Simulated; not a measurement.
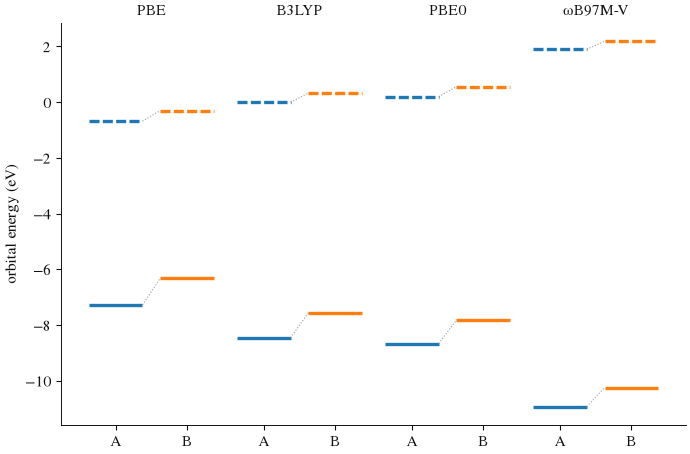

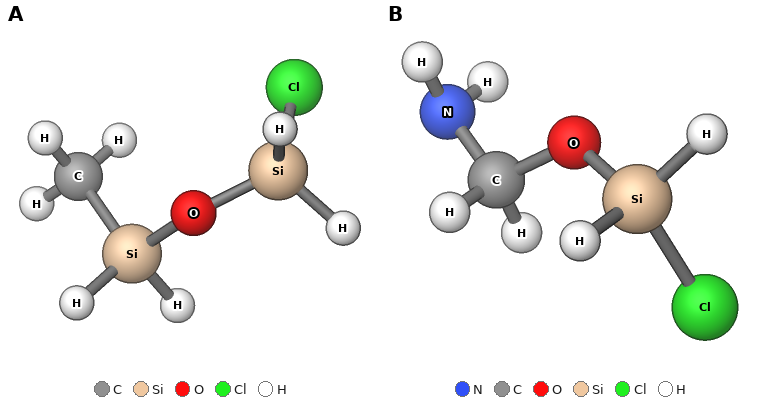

One change: A, CH₇ClOSi₂ (SMILES C[SiH2]O[SiH2]Cl), becomes B, CH₆ClNOSi (SMILES NCO[SiH2]Cl). CH₅Si (bound through Si) on O is replaced by CH₄N (bound through C). HOMO (solid) and LUMO (dashed) computed in def2-TZVPP at PBE0-D4/def2-TZVP geometries, both minima by their frequencies, gas phase. Empty levels above zero depend strongly on the basis.

What does the change do to HOMO and LUMO?

Answer. PBE: the HOMO rises by 0.96 eV, the LUMO rises by 0.38 eV, and the separation goes from 6.60 to 6.02 eV. B3LYP: the HOMO rises by 0.90 eV, the LUMO rises by 0.33 eV, and the separation goes from 8.46 to 7.89 eV. PBE0: the HOMO rises by 0.84 eV, the LUMO rises by 0.36 eV, and the separation goes from 8.86 to 8.38 eV. ωB97M-V: the HOMO rises by 0.68 eV, the LUMO rises by 0.28 eV, and the separation goes from 12.83 to 12.43 eV.

Do the functionals agree on the effect?

Answer. They agree on the direction for both levels; the HOMO shift lies between 0.68 and 0.96 eV and the LUMO shift between 0.28 and 0.38 eV, while the separations themselves differ by up to 6.4 eV between functionals.

Note: one conformer of each flexible molecule.
